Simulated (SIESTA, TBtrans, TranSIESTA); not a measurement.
# 3 layers of NaF(001) between Mo(100) leads (relaxed at zero bias, lead layers held): electron transport

Which level of theory is enough for the transmission of 3 layers of NaF(001) between Mo(100) leads (relaxed at zero bias, lead layers held)? The current runs along the third cell vector; the first and last atoms are layers of the leads.

Main program and level: SIESTA 5.4.2, TranSIESTA 5.4.2 and TBtrans 5.4.2; PBE, numerical atomic orbitals (DZP), PseudoDojo norm-conserving files converted to PSML; other levels are named step by step, in the first sound run; inputs show where later runs differ.

## 1. Set-up

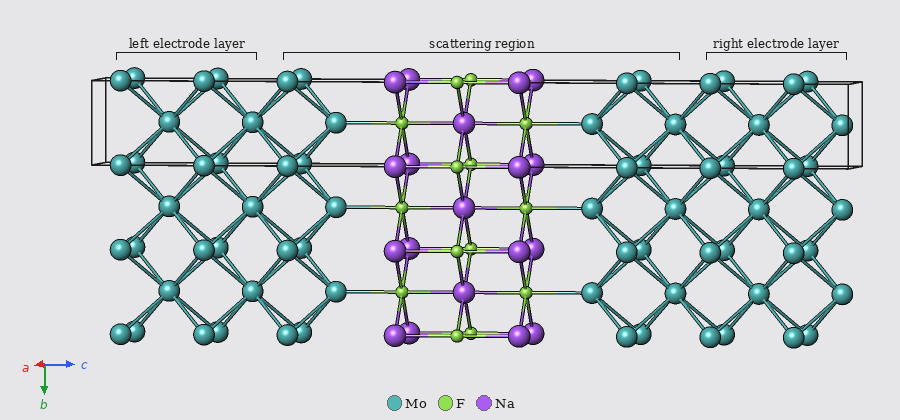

The starting structure, seen from the side, with the c axis across the page (molybdenum teal, fluorine green, sodium purple). 1×3×1 cells are drawn. Some periodic images of atoms are drawn too.

The cell holds 19 atoms: 13 Mo, 3 F and 3 Na. Cell: a = 3.160 Å, b = 3.160 Å, c = 28.660 Å, α = 90.0°, β = 90.0°, γ = 90.0°. Regions: left electrode layer, 4 atoms (4 Mo); scattering region, 11 atoms (5 Mo, 3 F and 3 Na); right electrode layer, 4 atoms (4 Mo). The structure's axis is c.

## 2. Relaxation with the leads held

The cell was put together by a script, and a conductance hangs on how the channel binds, so the channel relaxes first, in a cell of fixed length. The input lists the atoms that are held; the electrode layers are among them, since they must match the electrode run.

The input, RELAX.fdf:

```
SystemLabel RELAX
NumberOfAtoms 19
NumberOfSpecies 3
%block ChemicalSpeciesLabel
  1 42 Mo
  2 9 F
  3 11 Na
%endblock ChemicalSpeciesLabel
LatticeConstant 1.0 Ang
%block LatticeVectors
  3.160000 0.000000 0.000000
  0.000000 3.160000 0.000000
  0.000000 0.000000 28.660000
%endblock LatticeVectors
AtomicCoordinatesFormat Ang
%block AtomicCoordinatesAndAtomicSpecies
  0.000000 0.000000 0.790000 1
  1.580000 1.580000 2.370000 1
  0.000000 0.000000 3.950000 1
  1.580000 1.580000 5.530000 1
  0.000000 0.000000 7.110000 1
  1.580000 1.580000 8.690000 1
  1.580000 1.580000 11.190000 2
  0.000000 0.000000 11.190000 3
  0.000000 0.000000 13.540000 2
  1.580000 1.580000 13.540000 3
  1.580000 1.580000 15.890000 2
  0.000000 0.000000 15.890000 3
  1.580000 1.580000 18.390000 1
  0.000000 0.000000 19.970000 1
  1.580000 1.580000 21.550000 1
  0.000000 0.000000 23.130000 1
  1.580000 1.580000 24.710000 1
  0.000000 0.000000 26.290000 1
  1.580000 1.580000 27.870000 1
%endblock AtomicCoordinatesAndAtomicSpecies
XC.Functional GGA
XC.Authors PBE
PAO.BasisSize DZP
PAO.EnergyShift 0.01 Ry
PAO.SplitNorm 0.15
Mesh.Cutoff 250 Ry
ElectronicTemperature 800 K
Spin non-polarized
MaxSCFIterations 70
SCF.MustConverge true
SCF.DM.Tolerance 0.001
SCF.H.Tolerance 0.01 eV
SCF.Mixer.Method Pulay
SCF.Mixer.Weight 0.05
SCF.Mixer.History 10
WriteMullikenPop 1
%block kgrid.MonkhorstPack
  6 0 0 0.0
  0 6 0 0.0
  0 0 2 0.0
%endblock kgrid.MonkhorstPack
Diag.ParallelOverK true
MD.TypeOfRun Broyden
MD.Steps 16
MD.MaxForceTol 0.08 eV/Ang
MD.MaxDispl 0.15 Ang
Geometry.Must.Converge false
WriteForces true
WriteMDXmol true
%block Geometry.Constraints
  atom [1 -- 4]
  atom [16 -- 19]
%endblock Geometry.Constraints
```

The run is started by

```
$ OMP_NUM_THREADS=1 mpirun -n 4 siesta RELAX.fdf > relax.out
```

Output:

```text
[set-up: chosen lines alone; mixer, timer, moment and ruler lines and repeats of a warning are left out throughout]
                           *  WELCOME TO SIESTA  *
reinit: Reading from file RELAX.fdf
reinit: System Label: RELAX
Semicore shell(s) with  8 electrons included in the valence for Mo
Semicore shell(s) with  8 electrons included in the valence for Na
%block PAO.Basis                 # Define Basis set
# WARNING: This information might be incomplete!
Mo                    5                    # Species label, number of l-shells
 n=4   0   1                         # n, l, Nzeta
   2.931
   1.000
 n=5   0   2                         # n, l, Nzeta
   7.780      5.825
   1.000      1.000
 n=4   1   1                         # n, l, Nzeta
   3.346
   1.000
 n=5   1   1                         # n, l, Nzeta
   7.780
   1.000
 n=4   2   2                         # n, l, Nzeta
   5.681      3.889
   1.000      1.000
F                     2                    # Species label, number of l-shells
 n=2   0   2                         # n, l, Nzeta
   3.215      2.050
   1.000      1.000
 n=2   1   2 P   1                   # n, l, Nzeta, Polarization, NzetaPol
   3.929      2.489
   1.000      1.000
Na                    4                    # Species label, number of l-shells
 n=2   0   1                         # n, l, Nzeta
   2.609
   1.000
 n=3   0   2                         # n, l, Nzeta
   8.808      6.635
   1.000      1.000
 n=2   1   1                         # n, l, Nzeta
   3.003
   1.000
 n=3   1   1                         # n, l, Nzeta
   8.808
   1.000
%endblock PAO.Basis
siesta: System type = bulk
initatomlists: Number of atoms, orbitals, and projectors:     19   313   297
redata: Spin configuration                          = none
redata: Mesh Cutoff                                 =   250.0000 Ry
redata: Max. number of SCF Iter                     =       70
Total number of electrons:   230.000000
siesta: k-grid: Number of k-points = 46
  [ 1 -- 4 ]
  [ 16 -- 19 ]
                        Begin Broyden opt. move =      0
Attempting to read DM from file... Failed...
InitMesh: MESH = 32 x 32 x 288 = 294912
InitMesh: Mesh cutoff (required, used) =   250.000   279.084 Ry
[...]
iscf     Eharris(eV)        E_KS(eV)     FreeEng(eV)     dDmax    Ef(eV) dHmax(eV)
   scf:    1   -30442.412749   -30560.459797   -30560.636510  0.600519 -2.168615 34.877198
   scf:    2   -29380.844192   -30219.471820   -30219.659684  0.629803 -2.405478139.065598
   scf:    3   -30432.666259   -30570.187709   -30570.363909  0.597375 -2.440867 32.423984
   scf:    4   -30590.470435   -30581.293453   -30581.459449  0.082889 -2.673055 20.552561
   scf:    5   -30596.676172   -30590.622975   -30590.771192  0.122637 -3.021584  6.826701
   scf:    6   -30591.459301   -30591.329326   -30591.475350  0.033071 -3.079529  7.033053
   scf:    7   -30592.757617   -30594.212161   -30594.358722  0.230782 -3.666206 10.956972
   scf:    8   -30596.553653   -30596.360422   -30596.509132  0.065542 -3.632547  4.402029
   scf:    9   -30596.908388   -30596.717348   -30596.869183  0.033535 -3.646077  2.970104
   scf:   10   -30596.621383   -30596.716785   -30596.870431  0.012674 -3.643836  3.003870
   scf:   11   -30596.872665   -30596.852045   -30597.005381  0.010996 -3.605844  0.488774
   scf:   12   -30596.847460   -30596.852146   -30597.005817  0.005734 -3.595937  0.443020
[... 105 or more further cycles, with the geometry moves between them ...]
   scf:    3   -30667.262522   -30596.127806   -30596.306279  2.098312 -3.642399  7.559719
   scf:    4   -30596.274713   -30596.919486   -30597.101488  0.029498 -3.640576  2.800475
   scf:    5   -30597.083700   -30597.055948   -30597.238174  0.012459 -3.640408  0.392118
   scf:    6   -30597.062074   -30597.059842   -30597.242199  0.001485 -3.639847  0.323323
   scf:    7   -30597.059858   -30597.059850   -30597.242208  0.000004 -3.639845  0.323245
   scf:    8   -30597.062373   -30597.061177   -30597.243551  0.000592 -3.638354  0.267083
mix: Pulay -- inversion failed, > SVD [rank/size] 4 / 7
   scf:    9   -30597.063451   -30597.062965   -30597.245421  0.002037 -3.637300  0.233973
   scf:   10   -30597.063338   -30597.063198   -30597.245669  0.000537 -3.636282  0.212786
   scf:   11   -30597.063512   -30597.063364   -30597.245834  0.000170 -3.635379  0.188746
   scf:   12   -30597.063645   -30597.063521   -30597.245975  0.000339 -3.634808  0.160828
   scf:   13   -30597.064123   -30597.063976   -30597.246359  0.000788 -3.629325  0.016260
   scf:   14   -30597.064020   -30597.064001   -30597.246365  0.000092 -3.629314  0.002142
SCF Convergence by DM+H criterion
max |DM_out - DM_in|         :     0.0000915228
max |H_out - H_in|      (eV) :     0.0021419459
SCF cycle converged after 14 iterations
[...]
siesta: E_KS(eV) =           -30597.0640
[...]
Max    0.076105    constrained
[...]
outcoor: Relaxed atomic coordinates (Ang):
[...]
siesta: Final energy (eV):
siesta:  Band Struct. =   -6406.974480
siesta:       Kinetic =   11447.331957
siesta:       Hartree =   10562.207043
siesta:         Edftu =       0.000000
siesta:       Eso     =       0.000000
siesta:    Ext. field =       0.000000
siesta:         Exch. =   -4323.153735
siesta:         Corr. =    -335.202462
siesta:     Bulk bias =       0.000000
siesta:   Exch.-corr. =   -4658.356197
siesta:  Ion-electron =  -33962.307002
siesta:       Ion-ion =  -13985.939802
siesta:       Ekinion =       0.000000
siesta: D3 dispersion =       0.000000
siesta:         Total =  -30597.064001
siesta:         Fermi =      -3.629314
siesta: Atomic forces (eV/Ang):
siesta:      1   -0.000000   -0.000000    0.136054
siesta:      2    0.000000   -0.000000   -0.122528
siesta:      3   -0.000000    0.000000    0.341204
siesta:      4   -0.000000   -0.000000   -0.076390
siesta:      5    0.000000    0.000000   -0.035987
siesta:      6   -0.000000   -0.000000   -0.028929
siesta:      7    0.000000   -0.000000   -0.020809
siesta:      8   -0.000000    0.000000   -0.028217
siesta:      9   -0.000000   -0.000000    0.028456
siesta:     10   -0.000000    0.000001    0.003756
siesta:     11    0.000000   -0.000000   -0.002488
siesta:     12   -0.000001    0.000001   -0.022038
siesta:     13    0.000000    0.000000   -0.012706
siesta:     14   -0.000000   -0.000000    0.067496
siesta:     15   -0.000000    0.000000    0.076105
siesta:     16   -0.000000   -0.000000   -0.349622
siesta:     17    0.000000   -0.000000    0.122588
siesta:     18   -0.000000   -0.000000   -0.138449
siesta:     19    0.000000   -0.000000   -0.007561
siesta: ----------------------------------------
siesta:    Tot   -0.000000    0.000001   -0.070064
[...]
WARNING: BASIS_ENTHALPY and BASIS_HARRIS_ENTHALPY files are deprecated. They will be removed in future releases.
[...]
Mulliken Atomic Populations:
Atom #   charge [q] valence [e]  Species
     1    -0.004111   14.004111  Mo
     2     0.004127   13.995873  Mo
     3    -0.003404   14.003404  Mo
     4    -0.009422   14.009422  Mo
     5    -0.021403   14.021403  Mo
     6    -0.032147   14.032147  Mo
     7    -0.374000    7.374000  F
     8     0.416966    8.583034  Na
     9    -0.430587    7.430587  F
    10     0.465062    8.534938  Na
    11    -0.374307    7.374307  F
    12     0.406453    8.593547  Na
    13    -0.016493   14.016493  Mo
    14    -0.020328   14.020328  Mo
    15    -0.008711   14.008711  Mo
    16    -0.002941   14.002941  Mo
    17     0.003869   13.996131  Mo
    18    -0.003960   14.003960  Mo
    19     0.005340   13.994660  Mo
--------------------
 Total     0.000000
[...]
Job completed
Job completed
```

It took 5.2 min on 4 MPI ranks of Arm Neoverse V2, shared host; peak memory 1.1 GiB.

Relaxation path:

| step | energy less that of the first step (eV) |
| --- | --- |
| 1 | 0.0000 |
| 2 | -0.0848 |
| 3 | -0.1526 |
| 4 | -0.1610 |
| 5 | -0.1757 |
| 6 | -0.1806 |
| 7 | -0.2024 |

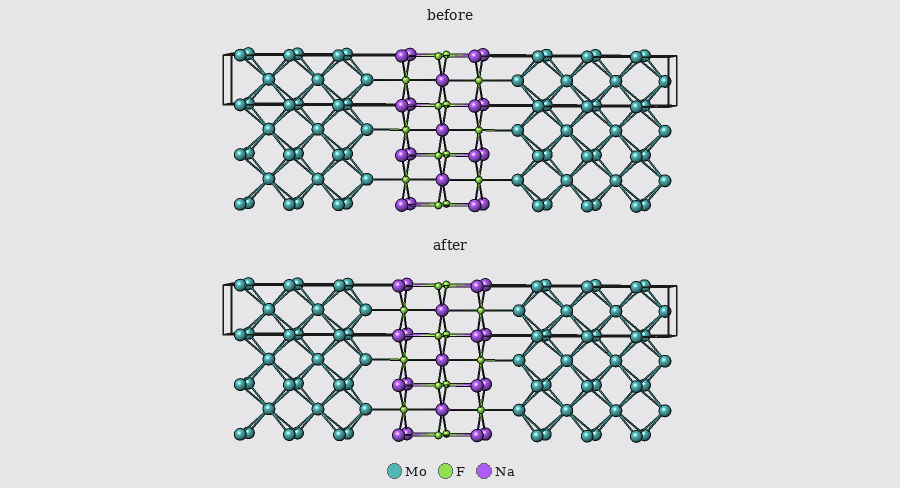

Before and after, at one scale.

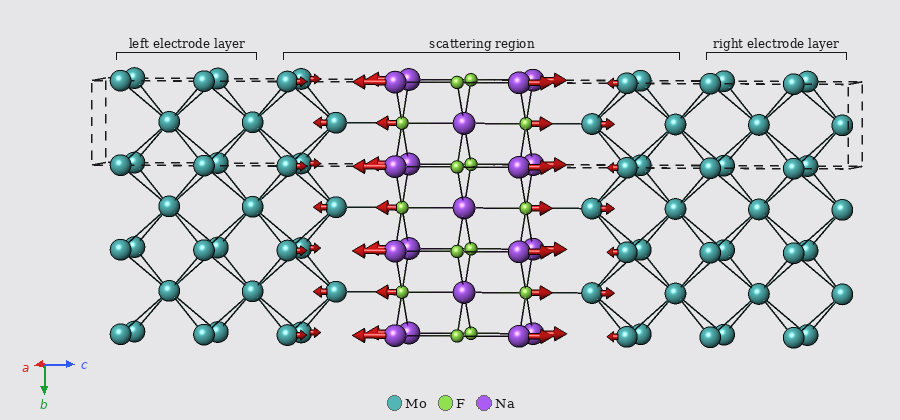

Displacements in the relaxation, exaggerated; the longest in the cell stands for 0.20 Å. 1×3×1 cells are drawn. Some periodic images of atoms are drawn too.

The atoms that moved most (Å):

| atom | dx | dy | dz | length |
| --- | --- | --- | --- | --- |
| Na8 | 0.000 | 0.000 | -0.201 | 0.201 |
| Na12 | 0.000 | 0.000 | 0.149 | 0.149 |
| F11 | 0.000 | 0.000 | 0.128 | 0.128 |
| F7 | 0.000 | 0.000 | -0.127 | 0.127 |
| Mo6 | 0.000 | 0.000 | -0.086 | 0.086 |
| Mo13 | 0.000 | 0.000 | 0.084 | 0.084 |
| Mo14 | 0.000 | 0.000 | -0.068 | 0.068 |
| Mo5 | 0.000 | 0.000 | 0.065 | 0.065 |

Final coordinates:

```xyz
19
Lattice="3.1600 0.0000 0.0000 0.0000 3.1600 0.0000 0.0000 0.0000 28.6600" Properties=species:S:1:pos:R:3 pbc="T T T"
Mo    0.0000    0.0000    0.7900
Mo    1.5800    1.5800    2.3700
Mo    0.0000    0.0000    3.9500
Mo    1.5800    1.5800    5.5300
Mo    0.0000    0.0000    7.1755
Mo    1.5800    1.5800    8.6044
F     1.5800    1.5800   11.0626
Na    0.0000    0.0000   10.9885
F     0.0000    0.0000   13.5375
Na    1.5800    1.5800   13.5296
F     1.5800    1.5800   16.0181
Na    0.0000    0.0000   16.0394
Mo    1.5800    1.5800   18.4742
Mo    0.0000    0.0000   19.9015
Mo    1.5800    1.5800   21.5513
Mo    0.0000    0.0000   23.1300
Mo    1.5800    1.5800   24.7100
Mo    0.0000    0.0000   26.2900
Mo    1.5800    1.5800   27.8700
```

This step gave:

```yaml
free_energy: -30597.2464 eV
fermi_energy: -3.629 eV
orbitals: 313
largest_force_component_on_a_free_atom: 0.07611 eV/Å
geometry_steps: 8
```

The path lists 7 of the run's 8 geometries; the energy of the last one is missing from the table. From the first geometry to the last the energy changes by -0.202 eV.

## 3. The electrode

This step: PBE, numerical atomic orbitals (DZP), PseudoDojo norm-conserving files converted to PSML; periodic bulk run (SIESTA 5.4.2).

System of this step: principal layer of the lead. The structure is cubic, space group Im-3m (No. 229). The conventional cell has a = 3.160 Å, b = 3.160 Å, c = 3.160 Å, α = 90.00°, β = 90.00°, γ = 90.00°. Nearest to Mo lie 8 Mo at 2.74 Å.

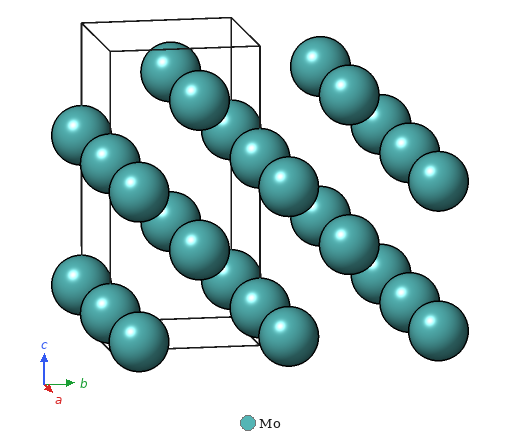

The cell of this step (molybdenum teal). 2×2×1 cells are drawn. Some periodic images of atoms are drawn too.

The half-infinite leads enter through self-energies, which come from the Hamiltonian of one bulk principal layer. This run also gives the lead's Fermi level, to which the junction is matched.

The input, ELEC.fdf:

```
SystemLabel ELEC
NumberOfAtoms 4
NumberOfSpecies 3
%block ChemicalSpeciesLabel
  1 42 Mo
  2 9 F
  3 11 Na
%endblock ChemicalSpeciesLabel
LatticeConstant 1.0 Ang
%block LatticeVectors
  3.160000 0.000000 0.000000
  0.000000 3.160000 0.000000
  0.000000 0.000000 6.320000
%endblock LatticeVectors
AtomicCoordinatesFormat Ang
%block AtomicCoordinatesAndAtomicSpecies
  0.000000 0.000000 0.790000 1
  1.580000 1.580000 2.370000 1
  0.000000 0.000000 3.950000 1
  1.580000 1.580000 5.530000 1
%endblock AtomicCoordinatesAndAtomicSpecies
XC.Functional GGA
XC.Authors PBE
PAO.BasisSize DZP
PAO.EnergyShift 0.01 Ry
PAO.SplitNorm 0.15
Mesh.Cutoff 300 Ry
ElectronicTemperature 300 K
Spin non-polarized
MaxSCFIterations 200
SCF.MustConverge true
SCF.DM.Tolerance 0.0001
SCF.H.Tolerance 0.001 eV
SCF.Mixer.Method Pulay
SCF.Mixer.Weight 0.05
SCF.Mixer.History 10
WriteMullikenPop 1
%block kgrid.MonkhorstPack
  8 0 0 0.0
  0 8 0 0.0
  0 0 16 0.0
%endblock kgrid.MonkhorstPack
Diag.ParallelOverK true
TS.HS.Save true
TS.DE.Save true
```

The run is started by

```
$ OMP_NUM_THREADS=1 mpirun -n 4 siesta ELEC.fdf > dzp.lead.out
```

Output:

```text
[set-up: chosen lines alone; mixer, timer, moment and ruler lines and repeats of a warning are left out throughout]
                           *  WELCOME TO SIESTA  *
reinit: Reading from file ELEC.fdf
reinit: System Label: ELEC
Semicore shell(s) with  8 electrons included in the valence for Mo
Semicore shell(s) with  8 electrons included in the valence for Na
%block PAO.Basis                 # Define Basis set
# WARNING: This information might be incomplete!
Mo                    5                    # Species label, number of l-shells
 n=4   0   1                         # n, l, Nzeta
   2.931
   1.000
 n=5   0   2                         # n, l, Nzeta
   7.780      5.825
   1.000      1.000
 n=4   1   1                         # n, l, Nzeta
   3.346
   1.000
 n=5   1   1                         # n, l, Nzeta
   7.780
   1.000
 n=4   2   2                         # n, l, Nzeta
   5.681      3.889
   1.000      1.000
F                     2                    # Species label, number of l-shells
 n=2   0   2                         # n, l, Nzeta
   3.215      2.050
   1.000      1.000
 n=2   1   2 P   1                   # n, l, Nzeta, Polarization, NzetaPol
   3.929      2.489
   1.000      1.000
Na                    4                    # Species label, number of l-shells
 n=2   0   1                         # n, l, Nzeta
   2.609
   1.000
 n=3   0   2                         # n, l, Nzeta
   8.808      6.635
   1.000      1.000
 n=2   1   1                         # n, l, Nzeta
   3.003
   1.000
 n=3   1   1                         # n, l, Nzeta
   8.808
   1.000
%endblock PAO.Basis
siesta: System type = bulk
initatomlists: Number of atoms, orbitals, and projectors:      4    76    72
redata: Spin configuration                          = none
redata: Mesh Cutoff                                 =   300.0000 Ry
redata: Max. number of SCF Iter                     =      200
Total number of electrons:    56.000000
siesta: k-grid: Number of k-points = 552
Attempting to read DM from file... Failed...
InitMesh: MESH = 36 x 36 x 72 = 93312
InitMesh: Mesh cutoff (required, used) =   300.000   358.701 Ry
[...]
iscf     Eharris(eV)        E_KS(eV)     FreeEng(eV)     dDmax    Ef(eV) dHmax(eV)
   scf:    1    -7614.079247    -7641.052163    -7641.058002  0.473207 -1.905298  6.660914
   scf:    2    -7642.754239    -7641.911653    -7641.917747  0.040252 -2.029531  6.086578
   scf:    3    -7648.519055    -7646.224235    -7646.230940  0.372593 -3.421928  0.111992
   scf:    4    -7646.221274    -7646.225639    -7646.232695  0.018053 -3.354330  0.202969
   scf:    5    -7646.230104    -7646.228316    -7646.235273  0.007493 -3.433995  0.016790
   scf:    6    -7646.228385    -7646.228356    -7646.235297  0.000797 -3.439569  0.000750
   scf:    7    -7646.228354    -7646.228355    -7646.235297  0.000182 -3.439530  0.001050
mix: Pulay -- inversion failed, > SVD [rank/size] 3 / 6
   scf:    8    -7646.228359    -7646.228357    -7646.235297  0.000089 -3.440127  0.000923
SCF Convergence by DM+H criterion
max |DM_out - DM_in|         :     0.0000894248
max |H_out - H_in|      (eV) :     0.0009225849
SCF cycle converged after 8 iterations
[...]
siesta: E_KS(eV) =            -7646.2284
[...]
Max    0.000000    constrained
[...]
siesta: Final energy (eV):
siesta:  Band Struct. =   -1598.842666
siesta:       Kinetic =    2410.650066
siesta:       Hartree =     965.904082
siesta:         Edftu =       0.000000
siesta:       Eso     =       0.000000
siesta:    Ext. field =       0.000000
siesta:         Exch. =   -1033.750447
siesta:         Corr. =     -86.353406
siesta:     Bulk bias =       0.000000
siesta:   Exch.-corr. =   -1120.103852
siesta:  Ion-electron =   -4779.463492
siesta:       Ion-ion =   -5123.215161
siesta:       Ekinion =       0.000000
siesta: D3 dispersion =       0.000000
siesta:         Total =   -7646.228357
siesta:         Fermi =      -3.440127
[...]
WARNING: BASIS_ENTHALPY and BASIS_HARRIS_ENTHALPY files are deprecated. They will be removed in future releases.
[...]
Mulliken Atomic Populations:
Atom #   charge [q] valence [e]  Species
     1    -0.000000   14.000000  Mo
     2     0.000000   14.000000  Mo
     3    -0.000000   14.000000  Mo
     4     0.000000   14.000000  Mo
--------------------
 Total    -0.000000
[...]
Job completed
Job completed
```

Wall time 12 s (4 MPI ranks); peak memory 0.78 GiB.

This step gave:

* free energy: -7646.2353 eV
* Fermi energy: -3.440 eV
* orbitals: 76
* largest coupling past the next principal layer: 4.31e-7 eV

SIESTA lists orbital radii in bohr. The longest on the lead's atoms, 7.78 bohr, is 4.12 Å, so two such orbitals overlap up to 8.23 Å; the nearest atoms of layers two apart are 8.21 Å apart. The projectors of the pseudopotentials let the Hamiltonian reach a little farther than the overlap.

The open system couples each principal layer to its neighbours alone. The stored Hamiltonian's elements past the next layer are 4.3e-7 eV at most, small enough to leave out.

[end of part 1 of 4]

[Logs are printed without paths, hosts, clocks, repeated set-up lines and the standing remarks that a program may print on its own settings, such as how far it seeks lower states.]

[Hosts, paths, dates, database ids (printed as entryN), source tags and the programs' standing remarks are cut or masked in the printed files.]

[The hand estimate by Mott's formula is printed only where it lies within 25 % of the full integral.]
